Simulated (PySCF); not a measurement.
Run report: C3H10Si2, saddle-point search

System: C3H10Si2, SMILES C1C[SiH2]C[SiH2]1.
Method: PBE0-D3(BJ)/def2-SVP saddle search from the GFN2-xTB point and Hessian, gas phase (PySCF 2.14.0).

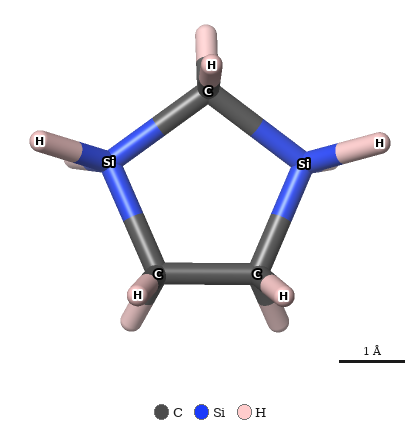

**Figure 1.** The input geometry (stick view, seen at a tilt). Bond lengths as drawn: C–C 1.54 Å, C–H 1.09 Å, C–Si 1.90 to 1.91 Å and H–Si 1.47 Å.

**Input file**
```
{"job": {"xc": "PBE0", "basis": "def2-SVP", "kind": "refine"}, "charge": 0, "multiplicity": 1}
C     -1.433169     0.165377    -0.325790
C     -0.636829     1.275703     0.393048
Si     1.155565     0.755415     0.803135
C      1.356838    -0.771144    -0.311864
Si    -0.405299    -1.420881    -0.606486
H     -2.330576    -0.072381     0.246082
H     -1.792606     0.541446    -1.284775
H     -0.623092     2.171520    -0.229558
H     -1.155227     1.566943     1.307041
H      1.285515     0.390879     2.220288
H      2.114157     1.824892     0.495801
H      1.816672    -0.488704    -1.257079
H      2.005166    -1.522443     0.130142
H     -0.602288    -1.962402    -1.957430
H     -0.754827    -2.454219     0.377444
```

The first line tells a small driver script what to run in PySCF; the rest is the geometry in Å.

Run as:
```bash
OMP_NUM_THREADS=1 python <driver script> task.json out
```

**What the program printed**
```
step      E/eV     max force
  0    -19012.13142   1.0805
  1    -19012.20393   0.2076
  2    -19012.20912   0.1351
  3    -19012.21148   0.1570
  4    -19012.21213   0.0815
  5    -19012.21299   0.0127
```

**Trajectory as extended XYZ (Å, eV, eV/Å), 6 frames, from step=0 to step=5**
```
15
Properties=species:S:1:pos:R:3:forces:R:3 step=0 energy=-19012.13142
C    -1.4332    0.1654   -0.3258    0.2090  -0.1310   0.0890
C    -0.6368    1.2757    0.3930    0.1530  -0.2100   0.0380
Si    1.1556    0.7554    0.8031   -0.6560  -0.4570  -0.7260
C     1.3568   -0.7711   -0.3119   -0.3920   0.0610   0.3390
Si   -0.4053   -1.4209   -0.6065    0.3810   0.9890   0.2100
H    -2.3306   -0.0724    0.2461   -0.3430  -0.1670   0.1470
H    -1.7926    0.5414   -1.2848   -0.1150   0.0160  -0.3760
H    -0.6231    2.1715   -0.2296    0.1150   0.3360  -0.1680
H    -1.1552    1.5669    1.3070   -0.1070   0.1620   0.3590
H     1.2855    0.3909    2.2203    0.0790  -0.1410   0.5060
H     2.1142    1.8249    0.4958    0.3820   0.3630  -0.0680
H     1.8167   -0.4887   -1.2571    0.1340   0.2070  -0.4670
H     2.0052   -1.5224    0.1301    0.3170  -0.3820   0.2390
H    -0.6023   -1.9624   -1.9574   -0.0580  -0.2510  -0.4650
H    -0.7548   -2.4542    0.3774   -0.1010  -0.3930   0.3430
15
Properties=species:S:1:pos:R:3:forces:R:3 step=1 energy=-19012.20393
C    -1.4497    0.1776   -0.3333   -0.0500   0.0020  -0.0570
C    -0.6501    1.2924    0.3889    0.0020   0.0740  -0.0100
Si    1.1272    0.7261    0.7919    0.1700   0.0730   0.0920
C     1.3766   -0.7681   -0.3386   -0.0220   0.0720  -0.0860
Si   -0.3916   -1.3914   -0.5794   -0.0190  -0.1910  -0.0790
H    -2.3685   -0.0743    0.2215    0.0410  -0.0290  -0.0120
H    -1.7957    0.5301   -1.3202    0.0400  -0.0340   0.0300
H    -0.5995    2.1982   -0.2395    0.0300  -0.0480   0.0200
H    -1.1597    1.6106    1.3132    0.0470  -0.0210  -0.0070
H     1.2452    0.3063    2.2284   -0.0350  -0.0050  -0.0480
H     2.1394    1.8124    0.5643   -0.0710  -0.0410   0.0040
H     1.7952   -0.4400   -1.3086   -0.0760   0.0010   0.0820
H     2.0604   -1.5264    0.0751   -0.0620   0.0350   0.0150
H    -0.6143   -2.0271   -1.9221   -0.0040   0.0520   0.0640
H    -0.7150   -2.4265    0.4586    0.0100   0.0590  -0.0070
15
Properties=species:S:1:pos:R:3:forces:R:3 step=2 energy=-19012.20912
C    -1.4406    0.1746   -0.3417    0.0060  -0.0190   0.0170
C    -0.6400    1.2908    0.3829    0.0080  -0.0170   0.0180
Si    1.1335    0.7235    0.8070   -0.1100  -0.0560  -0.0550
C     1.3640   -0.7497   -0.3532    0.0910  -0.0640  -0.0030
Si   -0.3941   -1.4063   -0.5715    0.0160   0.1210   0.0580
H    -2.3632   -0.0753    0.2055   -0.0070   0.0170  -0.0010
H    -1.7713    0.5203   -1.3345    0.0040   0.0000  -0.0020
H    -0.5759    2.1912   -0.2492    0.0030   0.0010  -0.0050
H    -1.1491    1.6138    1.3046   -0.0160   0.0050  -0.0060
H     1.2177    0.2662    2.2326    0.0160   0.0190  -0.0230
H     2.1374    1.8147    0.6004    0.0140  -0.0120   0.0240
H     1.7545   -0.4003   -1.3257   -0.0220  -0.0090   0.0380
H     2.0625   -1.5056    0.0408   -0.0110   0.0350  -0.0410
H    -0.6347   -2.0513   -1.9009    0.0040  -0.0260   0.0160
H    -0.7006   -2.4066    0.5029    0.0050   0.0050  -0.0340
15
Properties=species:S:1:pos:R:3:forces:R:3 step=3 energy=-19012.21148
C    -1.4434    0.1737   -0.3370    0.0500   0.0200  -0.0090
C    -0.6360    1.2983    0.3672    0.0050   0.0360   0.0000
Si    1.1171    0.7004    0.8219    0.1210   0.1000   0.0000
C     1.3713   -0.7364   -0.3777   -0.0100   0.0410  -0.0250
Si   -0.3879   -1.3994   -0.5515   -0.0020  -0.0920  -0.0920
H    -2.3615   -0.0707    0.2182   -0.0220   0.0020   0.0180
H    -1.7773    0.5039   -1.3337   -0.0150   0.0130  -0.0020
H    -0.5358    2.1757   -0.2959   -0.0150  -0.0580   0.0440
H    -1.1546    1.6641    1.2692    0.0190  -0.0110  -0.0510
H     1.1694    0.2068    2.2364   -0.0210  -0.0210  -0.0210
H     2.1446    1.7879    0.6870   -0.0640  -0.0520   0.0040
H     1.7139   -0.3436   -1.3543   -0.0240  -0.0470   0.1090
H     2.0988   -1.4866   -0.0291   -0.0310   0.0400  -0.0300
H    -0.6450   -2.0880   -1.8583   -0.0010   0.0270   0.0220
H    -0.6738   -2.3861    0.5377    0.0100   0.0020   0.0330
15
Properties=species:S:1:pos:R:3:forces:R:3 step=4 energy=-19012.21213
C    -1.4363    0.1789   -0.3513   -0.0330  -0.0200   0.0040
C    -0.6345    1.2956    0.3711    0.0140  -0.0580  -0.0170
Si    1.1200    0.7009    0.8187   -0.0020  -0.0540   0.0610
C     1.3674   -0.7275   -0.3895   -0.0070  -0.0170   0.0090
Si   -0.3888   -1.4041   -0.5429   -0.0010  -0.0410   0.0290
H    -2.3715   -0.0546    0.1837    0.0300   0.0120  -0.0200
H    -1.7451    0.5132   -1.3560    0.0060  -0.0050   0.0250
H    -0.5428    2.1817   -0.2746   -0.0020   0.0550  -0.0390
H    -1.1541    1.6416    1.2764   -0.0290   0.0160   0.0420
H     1.1571    0.1707    2.2226    0.0080   0.0370  -0.0370
H     2.1416    1.7887    0.7034    0.0040  -0.0010   0.0010
H     1.6983   -0.3323   -1.3644    0.0080   0.0060  -0.0310
H     2.1035   -1.4732   -0.0531   -0.0050   0.0090  -0.0040
H    -0.6629   -2.1209   -1.8313    0.0120   0.0200   0.0430
H    -0.6519   -2.3588    0.5872   -0.0020   0.0420  -0.0650
15
Properties=species:S:1:pos:R:3:forces:R:3 step=5 energy=-19012.21299
C    -1.4380    0.1764   -0.3467   -0.0030  -0.0040   0.0000
C    -0.6354    1.2943    0.3726    0.0010  -0.0060   0.0000
Si    1.1213    0.7026    0.8193    0.0020   0.0020  -0.0110
C     1.3671   -0.7329   -0.3812    0.0040  -0.0090   0.0070
Si   -0.3893   -1.4043   -0.5473    0.0020   0.0060  -0.0110
H    -2.3687   -0.0595    0.1928    0.0030   0.0020  -0.0020
H    -1.7535    0.5120   -1.3481   -0.0010   0.0000   0.0040
H    -0.5456    2.1811   -0.2753   -0.0010   0.0070  -0.0050
H    -1.1552    1.6421    1.2788   -0.0040   0.0020   0.0040
H     1.1714    0.1972    2.2282   -0.0010  -0.0060   0.0110
H     2.1413    1.7895    0.6845    0.0060   0.0070   0.0000
H     1.7060   -0.3429   -1.3567   -0.0040  -0.0030   0.0070
H     2.0984   -1.4801   -0.0379   -0.0040   0.0070  -0.0060
H    -0.6520   -2.1034   -1.8447   -0.0020  -0.0020  -0.0010
H    -0.6678   -2.3721    0.5617    0.0010  -0.0020   0.0040
```

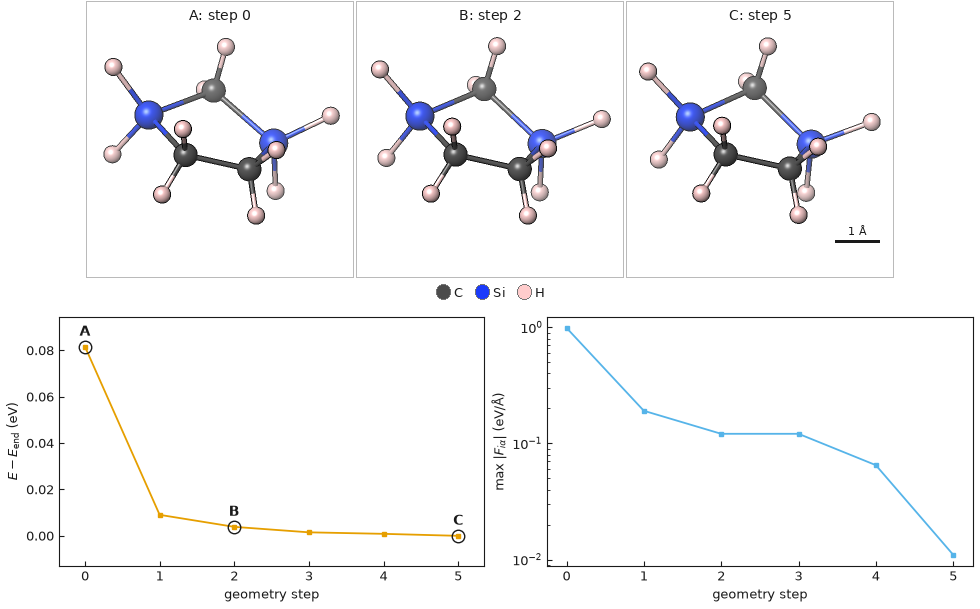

**Figure 2.** Frames of the saddle-point search (ball-and-stick view, seen at a tilt) above the curves, on which the letters mark them (steps are counted from 0).

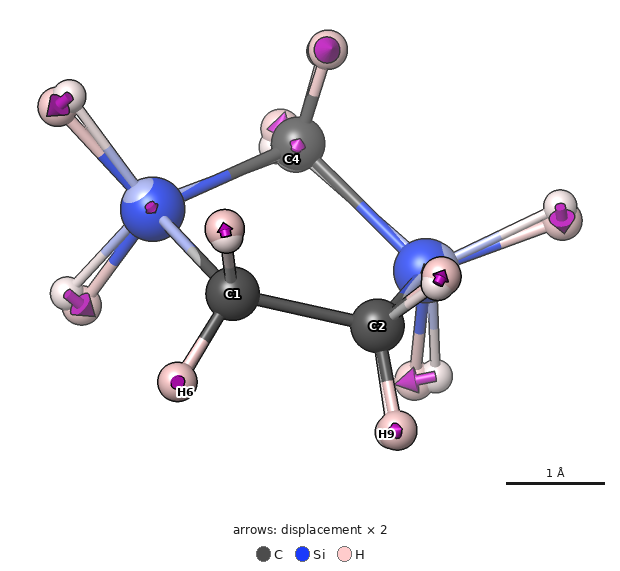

**Figure 3.** Start (faint) and end (solid) with the displacements as pink arrows, magnified 2 times (ball-and-stick view, seen at a tilt). The two geometries are laid on each other by the best rigid fit. The atom that moves furthest after the best rigid fit is H10 (0.22 Å). By element the largest moves are H 0.22 Å, C 0.08 Å, Si 0.06 Å. Among the contacts that change: Si3–H10 1.469 → 1.498 Å, C4–Si5 1.901 → 1.888 Å, C1–H6 1.090 → 1.101 Å, C1–C2 1.544 → 1.553 Å. Among the angles that change: Si3–C4–Si5 105.5° → 101.8°. The energy falls by 0.082 eV in 5 geometry steps. The largest force component goes from 0.99 to 0.011 eV/Å. (Atoms are counted from 1 in the order of the input.)

**Results in brief**

| quantity | value |
| --- | --- |
| outcome | converged |
| total energy | −698.685946 hartree |
| hardware | 1 CPU thread, shared host |
| wall time | 85 s |
| peak memory | 0.6 GiB |

Hardware: one thread of Arm Neoverse N1. The machine was shared with other jobs.
